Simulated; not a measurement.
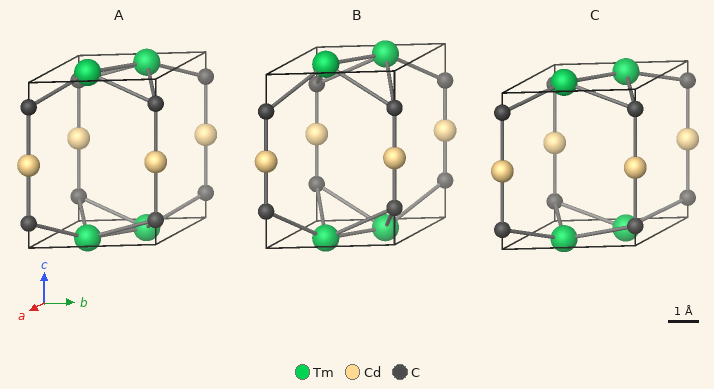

3 geometries from one relaxation of crystalline Tm2CdC2 (a generated structure, set up in P6/mmm) (coarse preliminary run), in shuffled order. Style: ball-and-stick. Shown: the cell of the calculation, slightly off an axis.

All numbers below come from an electronic-structure code, DFT PBE, scalar-relativistic, plane waves, PAW; 4f electrons in the core of a trivalent norm-conserving potential. (plane-wave cutoff 690 eV; k-point mesh 6 × 6 × 4; occupations gaussian; smearing width 0.1 eV; no spin polarisation; cell and atoms relaxed; force threshold 0.04 eV/Å; at most 70 steps)

### Order the frames from highest to lowest energy.

B, A, C. They are steps 0, 2, 9, at +5.016 eV per cell of the calculation, +0.953 eV per cell of the calculation relative to the last. The largest moves relative to the cell, 0.48 Å, are those of C atoms. Tm and Cd stay in place. The drawn cell changes as follows: a = b 4.428 → 4.587 Å (+3.6 %), c 6.115 → 5.499 Å (−10.1 %); the volume changes by −3.5 %. Near-neighbour distances that change, for instance: C–C 2.598 → 1.380 Å, C–Cd 1.759 → 2.060 Å, C–Tm 2.868 → 2.737 Å, Tm–Tm 2.557 → 2.648 Å. New bonds form, among them: C–C (2.60 → 1.38 Å). The space group stays P6/mmm (No. 191). Over 8 accepted moves (9 points after the start) the energy falls by 5.016 eV per cell of the calculation. The largest force component goes from 10 to 0.0024 eV/Å. Pressure: 11.90 GPa at the start and 0.05 GPa at the end. At 1 point the geometry stayed and the basis and grid were re-selected for the new cell (energy shift of 4.0 meV per cell of the calculation at most each time). Cost: 64 s on 1 thread of Arm Neoverse V2 (shared host), peak memory 0.45 GiB.
